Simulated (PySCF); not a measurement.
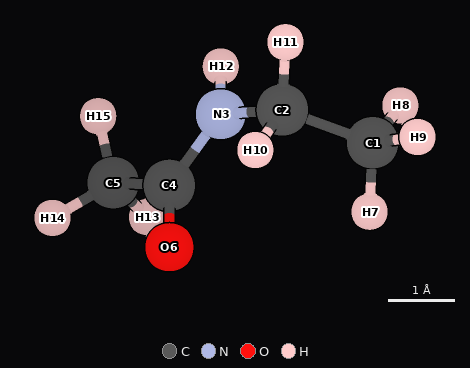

The input geometry of run 1 (ball-and-stick view, seen at a tilt; atoms are numbered from 1 in the order of the input). Bond lengths as drawn: C–C 1.51 to 1.52 Å, C–H 1.10 Å, C–N 1.36 to 1.44 Å, C–O 1.22 Å and H–N 1.01 Å.

**C₄H₉NO: one change and its effect**

System: C₄H₉NO (N-Ethylacetamide).
Method of run 1: GIAO PBE0/STO-3G NMR shielding, non-relativistic, gas phase (PySCF 2.14.0).

The geometry comes from this level: PBE0-D3(BJ)/def2-SVP. Text and figures count atoms from 1; the logs count them from 0 in places.

Input file, run 1:
```
{"job": {"kind": "nmr", "xc": "PBE0", "basis": "STO-3G", "pop": true}, "charge": 0, "multiplicity": 1}
C      2.047858    -0.293133     0.701193
C      1.297956     0.345372    -0.457648
N     -0.062389    -0.121302    -0.589386
C     -1.098759     0.513126     0.025861
C     -2.445373    -0.159856    -0.122655
O     -0.950248     1.536355     0.665098
H      1.553668    -0.050650     1.653685
H      2.086707    -1.389660     0.601667
H      3.082698     0.079267     0.749411
H      1.239589     1.433438    -0.308672
H      1.824759     0.168169    -1.409363
H     -0.235189    -1.000981    -1.056134
H     -2.628402    -0.797399     0.756416
H     -3.222160     0.614787    -0.138746
H     -2.523491    -0.780974    -1.026697
```

The first line tells a small driver script what to run in PySCF; the rest is the geometry in Å.

Command:
```bash
OMP_NUM_THREADS=1 python <driver script> task.json out
```

Hardware: 1 CPU thread, shared host.

Output (run 1):
```
coarse grid: 12072 points
cycle   1  E = -283.7179281015  dE =  9.222e-01  |g| = 6.799e-01  |ddm| = 4.793e+00
cycle   2  E = -283.1825764568  dE =  5.354e-01  |g| = 1.632e+00  |ddm| = 2.755e+00
cycle   3  E = -283.8808392870  dE = -6.983e-01  |g| = 1.412e-01  |ddm| = 1.913e+00
cycle   4  E = -283.8852054305  dE = -4.366e-03  |g| = 6.997e-02  |ddm| = 2.250e-01
cycle   5  E = -283.8866368748  dE = -1.431e-03  |g| = 9.880e-03  |ddm| = 9.190e-02
cycle   6  E = -283.8866615292  dE = -2.465e-05  |g| = 2.940e-03  |ddm| = 1.121e-02
cycle   7  E = -283.8866638468  dE = -2.318e-06  |g| = 5.621e-04  |ddm| = 3.457e-03
final grid: 115384 points
cycle   8  E = -283.8594291301  dE =  1.023e-05  |g| = 9.551e-03  |ddm| = 2.067e-02
cycle   9  E = -283.8593554079  dE =  7.372e-05  |g| = 1.872e-02  |ddm| = 3.454e-02
cycle  10  E = -283.8594553217  dE = -9.991e-05  |g| = 9.542e-04  |ddm| = 2.335e-02
cycle  11  E = -283.8594556013  dE = -2.796e-07  |g| = 5.445e-05  |ddm| = 1.262e-03
cycle  12  E = -283.8594556023  dE = -9.757e-10  |g| = 2.132e-05  |ddm| = 1.108e-04
converged SCF energy = -283.8594556023

GIAO shielding tensors (ppm)
atom      isotropic    diamagn.    paramagn.     s11        s22        s33       span
  0 C      215.413     244.156     -28.744    208.066    210.570    227.602     19.536
  1 C      196.358     244.196     -47.838    171.240    199.892    217.943     46.703
  2 N      233.103     315.391     -82.288    163.537    241.427    294.347    130.810
  3 C      127.847     256.611    -128.764     36.571    164.504    182.466    145.895
  4 C      211.760     244.584     -32.824    201.107    205.581    228.593     27.486
  5 O      -56.529     386.057    -442.585   -519.817   -107.616    457.848    977.665
  6 H       31.599      31.069       0.530     26.259     30.176     38.364     12.105
  7 H       31.791      30.516       1.276     26.813     29.398     39.162     12.349
  8 H       31.639      28.744       2.895     26.694     28.041     40.181     13.487
  9 H       29.627      31.423      -1.797     24.331     28.543     36.006     11.675
 10 H       30.700      30.496       0.205     24.742     28.717     38.642     13.900
 11 H       29.114      34.081      -4.967     21.811     30.333     35.198     13.388
 12 H       31.002      29.824       1.179     26.919     28.182     37.907     10.987
 13 H       30.750      28.570       2.180     25.865     28.319     38.067     12.203
 14 H       31.262      30.429       0.832     26.277     30.273     37.236     10.958
```

Run 2 used a changed input.

The two runs side by side:

```tsv
quantity	run 1	run 2
outcome	converged	converged
total energy (hartree)	−283.859456	−287.498980
HOMO (eV)	−3.55	−6.84
LUMO (eV)	4.45	1.26
dipole moment (D)	2.68	3.58
shielding of C1 (ppm)	215.4	177.3
shielding of C2 (ppm)	196.4	160.6
shielding of N3 (ppm)	233.1	146.6
shielding of C4 (ppm)	127.8	39.9
shielding of C5 (ppm)	211.8	171.8
shielding of O6 (ppm)	−56.5	−35.9
shielding of H10 (ppm)	29.6	27.9
SCF iterations	12	14
basis functions	39	102
wall time (shared host)	3 s	9.2 s
```

What was changed in the input?

The change (lines with − go, lines with + come):
```diff
-"basis": "STO-3G"
+"basis": "6-31G*"
```

The total energy of run 2 is 2283.8 kcal/mol lower, which measures the change of settings and not a stability. The HOMO goes from −3.55 to −6.84 eV. The LUMO goes from 4.45 to 1.26 eV. The dipole moment goes from 2.68 to 3.58 D. Of all shieldings, the largest change is that of C4, by −87.9 ppm. The SCF takes 14 iterations against 12. The basis functions go from 39 to 102.

Output (run 2):
```
coarse grid: 12072 points
cycle   1  E = -287.3982226542  dE =  7.263e-01  |g| = 8.474e-01  |ddm| = 3.437e+00
cycle   2  E = -286.9149470917  dE =  4.833e-01  |g| = 1.754e+00  |ddm| = 2.887e+00
cycle   3  E = -287.5423883042  dE = -6.274e-01  |g| = 2.077e-01  |ddm| = 2.253e+00
cycle   4  E = -287.5516612348  dE = -9.273e-03  |g| = 7.190e-02  |ddm| = 2.377e-01
cycle   5  E = -287.5527066469  dE = -1.045e-03  |g| = 2.127e-02  |ddm| = 6.499e-02
cycle   6  E = -287.5528057127  dE = -9.907e-05  |g| = 4.662e-03  |ddm| = 1.937e-02
cycle   7  E = -287.5528103538  dE = -4.641e-06  |g| = 1.040e-03  |ddm| = 4.756e-03
final grid: 115384 points
cycle   8  E = -287.4989496761  dE = -1.422e-05  |g| = 1.148e-02  |ddm| = 2.201e-02
cycle   9  E = -287.4988883384  dE =  6.134e-05  |g| = 2.091e-02  |ddm| = 2.703e-02
cycle  10  E = -287.4989780989  dE = -8.976e-05  |g| = 2.542e-03  |ddm| = 1.905e-02
cycle  11  E = -287.4989795423  dE = -1.443e-06  |g| = 1.271e-04  |ddm| = 2.268e-03
cycle  12  E = -287.4989795453  dE = -3.081e-09  |g| = 7.306e-05  |ddm| = 2.090e-04
cycle  13  E = -287.4989795466  dE = -1.267e-09  |g| = 1.560e-05  |ddm| = 9.077e-05
cycle  14  E = -287.4989795467  dE = -5.980e-11  |g| = 3.219e-06  |ddm| = 1.967e-05
converged SCF energy = -287.4989795467

GIAO shielding tensors (ppm)
atom      isotropic    diamagn.    paramagn.     s11        s22        s33       span
  0 C      177.287     247.843     -70.556    160.530    177.909    193.423     32.893
  1 C      160.559     242.135     -81.576    132.579    168.092    181.004     48.425
  2 N      146.577     327.468    -180.891     56.912    165.515    217.304    160.391
  3 C       39.900     242.714    -202.814    -39.732     50.026    109.406    149.138
  4 C      171.817     252.943     -81.126    149.466    167.420    198.565     49.099
  5 O      -35.910     399.395    -435.304   -336.211   -143.698    372.179    708.390
  6 H       30.597      29.892       0.705     26.530     30.093     35.167      8.637
  7 H       31.196      30.089       1.107     27.529     29.678     36.380      8.851
  8 H       31.181      29.108       2.073     27.167     28.480     37.896     10.728
  9 H       27.944      29.772      -1.829     23.680     28.136     32.015      8.335
 10 H       29.602      29.673      -0.071     23.784     29.544     35.476     11.692
 11 H       27.851      33.586      -5.735     21.909     30.422     31.222      9.313
 12 H       30.097      29.355       0.743     27.442     28.506     34.344      6.902
 13 H       30.295      28.309       1.986     26.768     28.885     35.233      8.465
 14 H       30.771      30.185       0.586     26.741     30.897     34.675      7.934
```

Hardware for the timed runs behind this: one thread of Intel Xeon Platinum 8488C. The machines were shared with other jobs.
